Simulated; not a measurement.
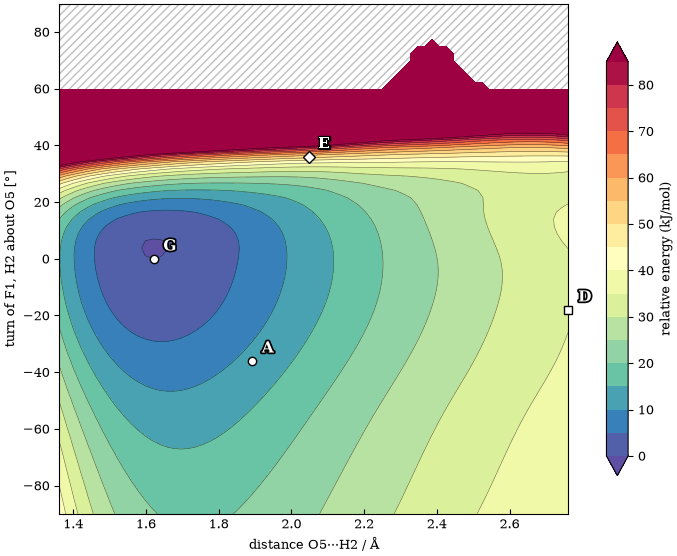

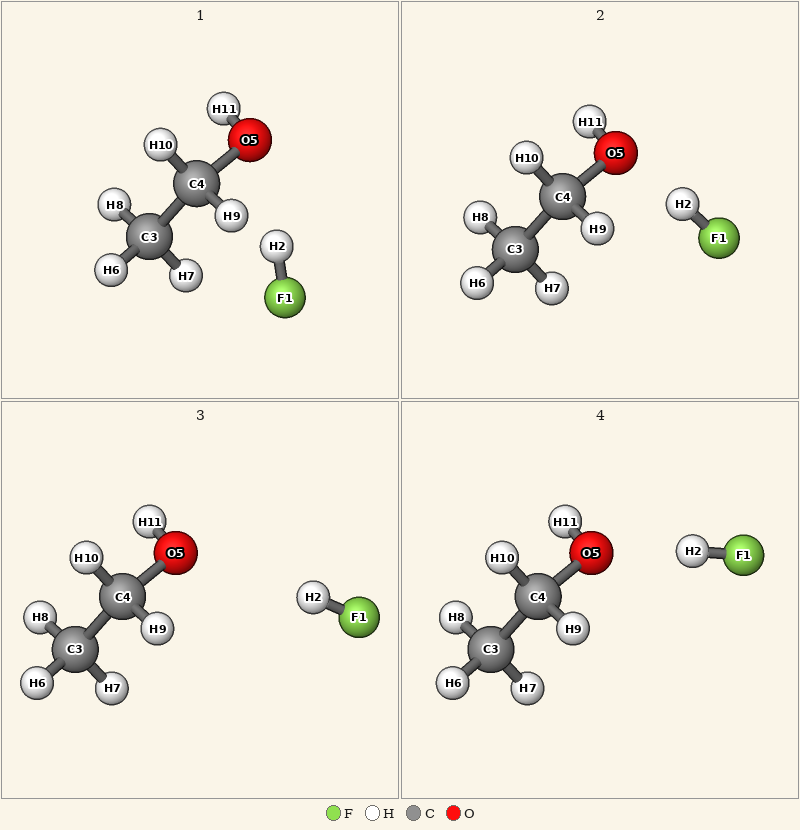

The pair FH···C₂H₆O. The turn is about an axis along (−0.84, −0.53, −0.12) in the frame of the relaxed pair, normal to the line between the partners. Coordinates scanned: (1) distance O5···H2; (2) turn of F1, H2 about O5. The grid has 11 × 11 points. At 21 points there is no value (left out of the scan, as a rule where atoms come close). Points are written as (first, second). All energies are given in kJ/mol relative to the lowest grid point. Method: RKS B3LYP-D4/def2-SVPD.

Drawn: filled contours, one colour for all values above the top of the scale, hatched blanks where no value was computed, lettered points. Between grid points the surface is interpolated. The numbered pictures are the structures at these points, in random order.

Question: Which structure belongs to which point?

Answer: A is structure 4: (1.892 Å, −36°), 11 kJ/mol; D is structure 3: (2.762 Å, −18°), 35 kJ/mol; E is structure 1: (2.047 Å, 36°), 51 kJ/mol; G is structure 2: (1.621 Å, 0°), 0 kJ/mol.

Cost: the run behind this (11 atoms in its input) took 12 min (wall time) on one thread of Arm Neoverse V1. Command: `dft run input.yaml --threads 1 --pin off --max-ram 2560MiB --backend cpu --events-out ev --progress --plain --runs-dir out`. The host was shared, so the time is rough. The program was a development build.
